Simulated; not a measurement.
# How methods differ on CH4FSi (SMILES [CH2][SiH2]F)

The species is CH4FSi (7 atoms), meant as a doublet with charge 0. SMILES: `[CH2][SiH2]F`. The shape was relaxed beforehand at B3LYP/def2-SVP. This is one conformer, not always the lowest.

```xyz
7

C    -0.8777    0.2853   -0.6195
Si    0.5946   -0.1558    0.3964
F     0.6590   -1.7773    0.5579
H    -1.5466   -0.4694   -1.0488
H    -1.1475    1.3243   -0.8435
H     0.5159    0.4377    1.7626
H     1.8637    0.2873   -0.2507
```

Quantity: the dissociation energy of the F3–Si2 bond into doublet F and singlet CH4Si (shapes relaxed at B3LYP/def2-SVP, no zero-point term), in eV. The values are calculated.

| level | kind | program | value (eV) | less CCSD(T)/def2-TZVP | CPU time (all runs) |
| --- | --- | --- | --- | --- | --- |
| UHF/def2-TZVP | Hartree–Fock | unnamed code | 4.62 | -0.33 | 2 s |
| USVWN5/def2-TZVP | LDA | unnamed code | 5.65 | +0.70 | 2.5 s |
| UBLYP/def2-TZVP | GGA | unnamed code | 4.98 | +0.03 | 4.7 s |
| U-r2SCAN/def2-TZVP | meta-GGA | unnamed code | 5.25 | +0.30 | 10 s |
| UB3LYP/def2-TZVP | global hybrid | unnamed code | 5.04 | +0.09 | 5.4 s |
| UPBE0-D4/def2-TZVP | global hybrid | unnamed code | 5.08 | +0.13 | 5.5 s |
| UCAM-B3LYP/def2-TZVP | range-separated hybrid | unnamed code | 5.24 | +0.29 | 6.1 s |
| UB2PLYP/def2-TZVP | double hybrid | unnamed code | 5.07 | +0.12 | 8.3 s |
| UCCSD(T)/def2-TZVP | coupled cluster or CI | unnamed code | 4.95 | 0.00 | 56 s |

UCCSD(T)/def2-TZVP is the highest level here, not the true value. The values span 4.62 to 5.65 eV. Hartree–Fock misses the correlation of the electron pair that is broken and comes out low. A fragment with an even electron count was run as a singlet and may have a lower triplet. Measured bond enthalpies also hold zero-point and thermal terms, a few tenths of an eV less. CPU times are rough (shared hosts).

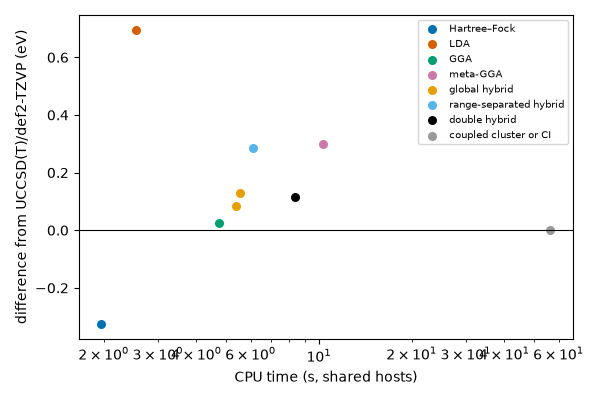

Difference from UCCSD(T)/def2-TZVP against processor time, one point a level.

Hardware for the timed runs behind this: one thread of Arm Neoverse V1. The machines were shared, and the program was a development build.
